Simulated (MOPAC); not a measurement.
## Geometry relaxation, with input and output: BSi₂H₆F (part 1 of 2)

System: BSi₂H₆F, SMILES FB([SiH3])[SiH3].
Method: AM1, closed shell (MOPAC 23.2.5).

The atoms were displaced at random from an optimised geometry.

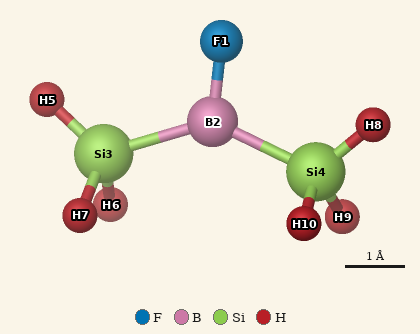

*The input geometry (ball-and-stick view, seen at a tilt; atoms are numbered from 1 in the order of the input).*

Input file (bfh6si2.mop):
```
AM1 GRADIENTS LBFGS GNORM=0.05 CYCLES=300 THREADS=1 AUX(PRECISION=6)
job BFH6Si2

F -0.871769 1 -1.318363 1 -1.260376 1
B -0.261877 1 -0.395371 1 -0.402671 1
Si -0.036413 1 1.429565 1 -1.200859 1
Si 0.200747 1 -1.359531 1 1.291864 1
H -0.556498 1 1.733877 1 -2.425584 1
H -0.688110 1 2.461619 1 -0.153388 1
H 1.337340 1 1.838463 1 -1.044121 1
H -0.102464 1 -2.648322 1 1.336267 1
H -0.457623 1 -0.682744 1 2.469059 1
H 1.613215 1 -1.283179 1 1.416928 1
```

Launched with:
```bash
mopac bfh6si2.mop
```

Log:
```
MOPAC v23.2.5
AM1 CALCULATION RESULTS

 *  AM1        - The AM1 Hamiltonian to be used
 *  LBFGS      - USE THE LBFGS GEOMETRY OPTIMIZER
 *  THREADS=1  - MULTI-THREADING NOT USED
 *  CYCLES=    - DO A MAXIMUM OF 300 STEPS
 *  GNORM      - EXIT WHEN GRADIENT NORM DROPS BELOW 0.050
 *  AUX        - OUTPUT AUXILIARY INFORMATION
 *  GRADIENTS  - ALL GRADIENTS TO BE PRINTED
AM1 GRADIENTS LBFGS GNORM=0.05 CYCLES=300 THREADS=1 AUX(PRECISION=6)
 job BFH6Si2

   ATOM   CHEMICAL          X               Y               Z
  NUMBER   SYMBOL      (ANGSTROMS)     (ANGSTROMS)     (ANGSTROMS)

     1       F         -0.87176900  *  -1.31836300  *  -1.26037600  *
     2       B         -0.26187700  *  -0.39537100  *  -0.40267100  *
     3      Si         -0.03641300  *   1.42956500  *  -1.20085900  *
     4      Si          0.20074700  *  -1.35953100  *   1.29186400  *
     5       H         -0.55649800  *   1.73387700  *  -2.42558400  *
     6       H         -0.68811000  *   2.46161900  *  -0.15338800  *
     7       H          1.33734000  *   1.83846300  *  -1.04412100  *
     8       H         -0.10246400  *  -2.64832200  *   1.33626700  *
     9       H         -0.45762300  *  -0.68274400  *   2.46905900  *
    10       H          1.61321500  *  -1.28317900  *   1.41692800  *

          CARTESIAN COORDINATES

    NO.       ATOM           X           Y           Z

     1         F         -0.8718     -1.3184     -1.2604
     2         B         -0.2619     -0.3954     -0.4027
     3        Si         -0.0364      1.4296     -1.2009
     4        Si          0.2007     -1.3595      1.2919
     5         H         -0.5565      1.7339     -2.4256
     6         H         -0.6881      2.4616     -0.1534
     7         H          1.3373      1.8385     -1.0441
     8         H         -0.1025     -2.6483      1.3363
     9         H         -0.4576     -0.6827      2.4691
    10         H          1.6132     -1.2832      1.4169

           Empirical Formula: H6 F B Si2  =    10 atoms

      MOLECULAR POINT GROUP   :   C2v

      RHF CALCULATION, NO. OF DOUBLY OCCUPIED LEVELS = 12

          Geometry optimization using L-BFGS
 CYCLE:     1 TIME:   0.004 TIME LEFT:  2.00D  GRAD.:   276.532 HEAT: -39.50283
 CYCLE:     2 TIME:   0.004 TIME LEFT:  2.00D  GRAD.:   272.025 HEAT: -40.26151
 CYCLE:     3 TIME:   0.000 TIME LEFT:  2.00D  GRAD.:   227.068 HEAT: -58.10714
 CYCLE:     4 TIME:   0.004 TIME LEFT:  2.00D  GRAD.:   272.282 HEAT: -40.26522
 CYCLE:     5 TIME:   0.000 TIME LEFT:  2.00D  GRAD.:   227.731 HEAT: -58.08222
 CYCLE:     6 TIME:   0.004 TIME LEFT:  2.00D  GRAD.:    41.090 HEAT: -63.02623
 CYCLE:     7 TIME:   0.000 TIME LEFT:  2.00D  GRAD.:    29.704 HEAT: -63.69621
 CYCLE:     8 TIME:   0.000 TIME LEFT:  2.00D  GRAD.:    22.783 HEAT: -64.84174
 CYCLE:     9 TIME:   0.004 TIME LEFT:  2.00D  GRAD.:    25.193 HEAT: -65.89266
 CYCLE:    10 TIME:   0.004 TIME LEFT:  2.00D  GRAD.:    23.795 HEAT: -67.34024
 CYCLE:    11 TIME:   0.000 TIME LEFT:  2.00D  GRAD.:    52.654 HEAT: -66.99503
 CYCLE:    12 TIME:   0.004 TIME LEFT:  2.00D  GRAD.:     8.625 HEAT: -68.44471
 CYCLE:    13 TIME:   0.004 TIME LEFT:  2.00D  GRAD.:     5.788 HEAT: -68.52865
 CYCLE:    14 TIME:   0.000 TIME LEFT:  2.00D  GRAD.:     5.541 HEAT: -68.62941
 CYCLE:    15 TIME:   0.004 TIME LEFT:  2.00D  GRAD.:     6.330 HEAT: -68.71518
 CYCLE:    16 TIME:   0.000 TIME LEFT:  2.00D  GRAD.:     4.473 HEAT: -68.77489
 CYCLE:    17 TIME:   0.004 TIME LEFT:  2.00D  GRAD.:     2.885 HEAT: -68.80274
 CYCLE:    18 TIME:   0.004 TIME LEFT:  2.00D  GRAD.:     2.967 HEAT: -68.82655
 CYCLE:    19 TIME:   0.000 TIME LEFT:  2.00D  GRAD.:     3.859 HEAT: -68.85335
 CYCLE:    20 TIME:   0.004 TIME LEFT:  2.00D  GRAD.:    22.489 HEAT: -68.82398
 CYCLE:    21 TIME:   0.000 TIME LEFT:  2.00D  GRAD.:     3.754 HEAT: -68.88887
 CYCLE:    22 TIME:   0.004 TIME LEFT:  2.00D  GRAD.:     2.738 HEAT: -68.89788
 CYCLE:    23 TIME:   0.000 TIME LEFT:  2.00D  GRAD.:     3.435 HEAT: -68.91557
 CYCLE:    24 TIME:   0.004 TIME LEFT:  2.00D  GRAD.:     3.485 HEAT: -68.93755
 CYCLE:    25 TIME:   0.004 TIME LEFT:  2.00D  GRAD.:     4.141 HEAT: -68.96066
 CYCLE:    26 TIME:   0.000 TIME LEFT:  2.00D  GRAD.:     8.165 HEAT: -68.91572
 CYCLE:    27 TIME:   0.004 TIME LEFT:  2.00D  GRAD.:     1.377 HEAT: -68.97903
 CYCLE:    28 TIME:   0.004 TIME LEFT:  2.00D  GRAD.:     0.758 HEAT: -68.98022
 CYCLE:    29 TIME:   0.000 TIME LEFT:  2.00D  GRAD.:     0.425 HEAT: -68.98075
 CYCLE:    30 TIME:   0.004 TIME LEFT:  2.00D  GRAD.:     0.398 HEAT: -68.98128
 CYCLE:    31 TIME:   0.004 TIME LEFT:  2.00D  GRAD.:     0.443 HEAT: -68.98182
 CYCLE:    32 TIME:   0.000 TIME LEFT:  2.00D  GRAD.:     1.156 HEAT: -68.98162
 CYCLE:    33 TIME:   0.004 TIME LEFT:  2.00D  GRAD.:     0.256 HEAT: -68.98231
 CYCLE:    34 TIME:   0.000 TIME LEFT:  2.00D  GRAD.:     0.213 HEAT: -68.98241
 CYCLE:    35 TIME:   0.004 TIME LEFT:  2.00D  GRAD.:     1.102 HEAT: -68.98251
 CYCLE:    36 TIME:   0.000 TIME LEFT:  2.00D  GRAD.:     0.318 HEAT: -68.98266
 CYCLE:    37 TIME:   0.004 TIME LEFT:  2.00D  GRAD.:     0.261 HEAT: -68.98272
 CYCLE:    38 TIME:   0.000 TIME LEFT:  2.00D  GRAD.:     0.317 HEAT: -68.98284
 CYCLE:    39 TIME:   0.004 TIME LEFT:  2.00D  GRAD.:     0.318 HEAT: -68.98300
 CYCLE:    40 TIME:   0.000 TIME LEFT:  2.00D  GRAD.:     0.530 HEAT: -68.98306
 CYCLE:    41 TIME:   0.004 TIME LEFT:  2.00D  GRAD.:     0.126 HEAT: -68.98321
 CYCLE:    42 TIME:   0.000 TIME LEFT:  2.00D  GRAD.:     0.050 HEAT: -68.98322

 -------------------------------------------------------------------------------
 AM1 GRADIENTS LBFGS GNORM=0.05 CYCLES=300 THREADS=1 AUX(PRECISION=6)
 job BFH6Si2

     HERBERTS TEST WAS SATISFIED IN BFGS
     SCF FIELD WAS ACHIEVED

                              AM1 CALCULATION

          FINAL HEAT OF FORMATION =        -68.98322 KCAL/MOL =    -288.62577 KJ/MOL

          COSMO AREA              =        140.86 SQUARE ANGSTROMS
          COSMO VOLUME            =        136.60 CUBIC ANGSTROMS

          GRADIENT NORM           =          0.04950          =       0.01565 PER ATOM
          IONIZATION POTENTIAL    =          9.711337 EV
          HOMO LUMO ENERGIES (EV) =         -9.711  0.116
          NO. OF FILLED LEVELS    =         12
          MOLECULAR WEIGHT        =         92.0268         POINT GROUP:  C2v

          MOLECULAR DIMENSIONS (Angstroms)

            Atom       Atom       Distance
            H     8    H     5     5.53222
            H     7    F     1     3.23435
            H    10    H     6     2.24446

          SCF CALCULATIONS        =         43

          WALL-CLOCK TIME         =      0.102 SECONDS
          COMPUTATION TIME        =      0.063 SECONDS

       FINAL  POINT  AND  DERIVATIVES

   PARAMETER     ATOM    TYPE            VALUE        GRADIENT
      1          1  F    CARTESIAN X    -0.893085     -0.008190  KCAL/ANGSTROM
      2          1  F    CARTESIAN Y    -1.221158     -0.009891  KCAL/ANGSTROM
      3          1  F    CARTESIAN Z    -1.309322     -0.013804  KCAL/ANGSTROM
      4          2  B    CARTESIAN X    -0.301916      0.010214  KCAL/ANGSTROM
      5          2  B    CARTESIAN Y    -0.443668      0.001046  KCAL/ANGSTROM
      6          2  B    CARTESIAN Z    -0.458468      0.016138  KCAL/ANGSTROM
      7          3 Si    CARTESIAN X    -0.028567      0.006584  KCAL/ANGSTROM
      8          3 Si    CARTESIAN Y     1.355201     -0.000356  KCAL/ANGSTROM
      9          3 Si    CARTESIAN Z    -0.974761     -0.005247  KCAL/ANGSTROM
     10          4 Si    CARTESIAN X     0.213487     -0.001496  KCAL/ANGSTROM
     11          4 Si    CARTESIAN Y    -1.203653     -0.000148  KCAL/ANGSTROM
     12          4 Si    CARTESIAN Z     1.195028     -0.001888  KCAL/ANGSTROM
     13          5  H    CARTESIAN X    -0.546827     -0.002250  KCAL/ANGSTROM
     14          5  H    CARTESIAN Y     1.586409      0.006468  KCAL/ANGSTROM
     15          5  H    CARTESIAN Z    -2.325478     -0.000519  KCAL/ANGSTROM
     16          6  H    CARTESIAN X    -0.724686      0.005386  KCAL/ANGSTROM
     17          6  H    CARTESIAN Y     2.239912     -0.017215  KCAL/ANGSTROM
     18          6  H    CARTESIAN Z    -0.035932      0.003799  KCAL/ANGSTROM
     19          7  H    CARTESIAN X     1.405616     -0.000631  KCAL/ANGSTROM
     20          7  H    CARTESIAN Y     1.657258      0.013599  KCAL/ANGSTROM
     21          7  H    CARTESIAN Z    -0.953235     -0.014292  KCAL/ANGSTROM
     22          8  H    CARTESIAN X    -0.164516     -0.007764  KCAL/ANGSTROM
     23          8  H    CARTESIAN Y    -2.618083      0.000155  KCAL/ANGSTROM
     24          8  H    CARTESIAN Z     1.249655     -0.011022  KCAL/ANGSTROM
     25          9  H    CARTESIAN X    -0.449429      0.004589  KCAL/ANGSTROM
     26          9  H    CARTESIAN Y    -0.487254      0.006584  KCAL/ANGSTROM
     27          9  H    CARTESIAN Z     2.288685      0.024099  KCAL/ANGSTROM
     28         10  H    CARTESIAN X     1.666470     -0.006441  KCAL/ANGSTROM
     29         10  H    CARTESIAN Y    -1.088951     -0.000241  KCAL/ANGSTROM
     30         10  H    CARTESIAN Z     1.350947      0.002738  KCAL/ANGSTROM

   ATOM   CHEMICAL          X               Y               Z
  NUMBER   SYMBOL      (ANGSTROMS)     (ANGSTROMS)     (ANGSTROMS)

     1       F         -0.89308477  *  -1.22115812  *  -1.30932212  *
     2       B         -0.30191610  *  -0.44366753  *  -0.45846804  *
     3      Si         -0.02856723  *   1.35520059  *  -0.97476103  *
     4      Si          0.21348731  *  -1.20365269  *   1.19502808  *
     5       H         -0.54682682  *   1.58640911  *  -2.32547770  *
     6       H         -0.72468564  *   2.23991221  *  -0.03593215  *
     7       H          1.40561569  *   1.65725799  *  -0.95323530  *
     8       H         -0.16451608  *  -2.61808295  *   1.24965520  *
     9       H         -0.44942876  *  -0.48725366  *   2.28868510  *
    10       H          1.66647041  *  -1.08895095  *   1.35094696  *

                             CARTESIAN COORDINATES

   1    F       -0.893084770    -1.221158119    -1.309322117
   2    B       -0.301916105    -0.443667527    -0.458468045
   3   Si       -0.028567230     1.355200590    -0.974761029
   4   Si        0.213487308    -1.203652688     1.195028076
   5    H       -0.546826822     1.586409108    -2.325477695
   6    H       -0.724685643     2.239912214    -0.035932149
   7    H        1.405615695     1.657257985    -0.953235295
   8    H       -0.164516085    -2.618082954     1.249655198
   9    H       -0.449428759    -0.487253656     2.288685095
  10    H        1.666470410    -1.088950952     1.350946961

           Empirical Formula: H6 F B Si2  =    10 atoms

      MOLECULAR POINT GROUP   :   C2v

                  EIGENVALUES
 -51.37020 -22.27085 -17.61727 -16.50036 -16.48060 -15.32548 -13.96485 -12.55296
 -12.34956 -12.20035 -12.07786  -9.71134   0.11598   0.31654   1.48249   1.48448
   1.50439   1.71485   2.06384   2.10015   2.53698   5.79703

              NET ATOMIC CHARGES AND DIPOLE CONTRIBUTIONS

  ATOM NO.   TYPE          CHARGE      No. of ELECS.   s-Pop       p-Pop
    1          F          -0.101521        7.1015     1.86858     5.23294
    2          B          -0.034886        3.0349     1.32010     1.71479
    3         Si           0.458902        3.5411     0.89286     2.64824
    4         Si           0.458884        3.5411     0.89286     2.64826
    5          H          -0.136566        1.1366     1.13657
    6          H          -0.127012        1.1270     1.12701
    7          H          -0.127120        1.1271     1.12712
    8          H          -0.136571        1.1366     1.13657
    9          H          -0.127086        1.1271     1.12709
   10          H          -0.127023        1.1270     1.12702
 DIPOLE           X         Y         Z       TOTAL
 POINT-CHG.     0.202     0.264     0.289     0.440
 HYBRID        -0.157    -0.205    -0.225     0.342
 SUM            0.045     0.059     0.064     0.098

          ATOMIC ORBITAL ELECTRON POPULATIONS

     Atom    s        px        py        pz
    1  F   1.86858   1.72194   1.77832   1.73269
    2  B   1.32010   0.34415   0.71347   0.65717
    3 Si   0.89286   0.87149   0.91039   0.86636
    4 Si   0.89286   0.87440   0.86948   0.90437
    5  H   1.13657
    6  H   1.12701
    7  H   1.12712
    8  H   1.13657
    9  H   1.12709
   10  H   1.12702

 *                    *
 * JOB ENDED NORMALLY *
 *                    *

 TOTAL JOB TIME:             0.11 SECONDS

 == MOPAC DONE ==
```

Trajectory as extended XYZ (Å, eV, eV/Å), 21 of the 42 frames kept, from step=0 to step=41:
```
10
Properties=species:S:1:pos:R:3:forces:R:3 step=0 energy=-1.71301
F    -0.8718   -1.3184   -1.2604    2.9643   4.6643   4.1110
B    -0.2619   -0.3954   -0.4027   -2.7519  -4.3229  -3.9390
Si   -0.0364    1.4296   -1.2009   -0.4094  -0.2694   4.2232
Si    0.2007   -1.3595    1.2919   -0.4877   4.1542  -0.5953
H    -0.5565    1.7339   -2.4256   -0.7408   0.1550  -1.7955
H    -0.6881    2.4616   -0.1534    0.5679  -1.3172  -1.2234
H     1.3373    1.8385   -1.0441    0.5268  -0.0655  -0.1647
H    -0.1025   -2.6483    1.3363   -0.9152  -2.9529  -0.1440
H    -0.4576   -0.6827    2.4691    0.3243  -0.2361  -0.5940
H     1.6132   -1.2832    1.4169    0.9218   0.1905   0.1216
10
Properties=species:S:1:pos:R:3:forces:R:3 step=2 energy=-2.51976
F    -0.8332   -1.2541   -1.2094   -2.9146  -4.1442  -4.3436
B    -0.2952   -0.4466   -0.4494    2.9502   4.6761   4.3682
Si   -0.0527    1.4231   -1.1124   -0.2477  -0.2902   1.0224
Si    0.1874   -1.2813    1.2753   -0.0343   0.7027  -0.4317
H    -0.5682    1.7333   -2.4550    0.0147  -0.2715   0.1184
H    -0.6753    2.4288   -0.1815    0.0575  -0.5656  -0.3100
H     1.3505    1.8358   -1.0482    0.1393  -0.2027  -0.0979
H    -0.1201   -2.6995    1.3316   -0.2606  -0.2396  -0.2056
H    -0.4512   -0.6856    2.4564    0.0368   0.1245  -0.1517
H     1.6344   -1.2777    1.4197    0.2587   0.2104   0.0315
10
Properties=species:S:1:pos:R:3:forces:R:3 step=4 energy=-2.51868
F    -0.8332   -1.2541   -1.2093   -2.9237  -4.1578  -4.3567
B    -0.2953   -0.4467   -0.4495    2.9592   4.6899   4.3812
Si   -0.0527    1.4231   -1.1123   -0.2473  -0.2904   1.0202
Si    0.1874   -1.2812    1.2753   -0.0339   0.7006  -0.4315
H    -0.5682    1.7333   -2.4550    0.0150  -0.2717   0.1195
H    -0.6752    2.4288   -0.1815    0.0571  -0.5649  -0.3092
H     1.3506    1.8357   -1.0482    0.1390  -0.2028  -0.0979
H    -0.1201   -2.6995    1.3316   -0.2603  -0.2381  -0.2056
H    -0.4512   -0.6856    2.4564    0.0366   0.1247  -0.1514
H     1.6345   -1.2777    1.4197    0.2583   0.2104   0.0314
10
Properties=species:S:1:pos:R:3:forces:R:3 step=6 energy=-2.76213
F    -0.8468   -1.2724   -1.2307    0.1026   0.3364  -0.0511
B    -0.2812   -0.4234   -0.4277   -0.0699   0.1700   0.1052
Si   -0.0545    1.4201   -1.0998   -0.1746  -0.2775   0.6437
Si    0.1870   -1.2711    1.2708   -0.0203   0.3426  -0.4076
H    -0.5688    1.7309   -2.4555    0.0726  -0.3189   0.2953
H    -0.6745    2.4230   -0.1849   -0.0172  -0.4324  -0.1778
H     1.3520    1.8338   -1.0493    0.0921  -0.2102  -0.0848
H    -0.1234   -2.7045    1.3295   -0.2002   0.0356  -0.2243
H    -0.4506   -0.6847    2.4545    0.0249   0.1436  -0.1236
H     1.6374   -1.2756    1.4201    0.1900   0.2110   0.0251
10
Properties=species:S:1:pos:R:3:forces:R:3 step=8 energy=-2.85738
F    -0.8388   -1.2374   -1.2423   -0.0687   0.0729  -0.2079
B    -0.2880   -0.4047   -0.4155    0.0173   0.0032   0.0949
Si   -0.0591    1.3890   -1.0450    0.2279   0.0194  -0.3045
Si    0.1900   -1.2396    1.2406    0.1624  -0.3378   0.1325
H    -0.5606    1.6915   -2.4178    0.0781  -0.3459   0.3909
H    -0.6845    2.3845   -0.1930   -0.2560   0.0446   0.2881
H     1.3561    1.8061   -1.0574   -0.0376  -0.2407   0.0132
H    -0.1456   -2.6939    1.3016   -0.0532   0.4441  -0.2311
H    -0.4453   -0.6693    2.4348    0.0207   0.1510  -0.1269
H     1.6525   -1.2501    1.4211   -0.0910   0.1892  -0.0491
10
Properties=species:S:1:pos:R:3:forces:R:3 step=10 energy=-2.90518
F    -0.8448   -1.1662   -1.2892   -0.1655  -0.3100  -0.0725
B    -0.2859   -0.3878   -0.4183    0.1085  -0.7750   0.4664
Si   -0.0179    1.3407   -0.9635   -0.3654   1.6575  -0.2562
Si    0.2138   -1.2084    1.2286    0.1582  -0.4826  -0.3642
H    -0.5575    1.5399   -2.3295    0.0577  -0.1142   0.1897
H    -0.7707    2.3393   -0.1182    0.4301  -0.5168  -0.2740
H     1.3979    1.7055   -1.0544    0.0288  -0.0372   0.1490
H    -0.2074   -2.6349    1.1952    0.1309   0.3374  -0.0076
H    -0.4316   -0.5961    2.3690   -0.1525   0.2224   0.2303
H     1.6806   -1.1560    1.4074   -0.2307   0.0185  -0.0608
```
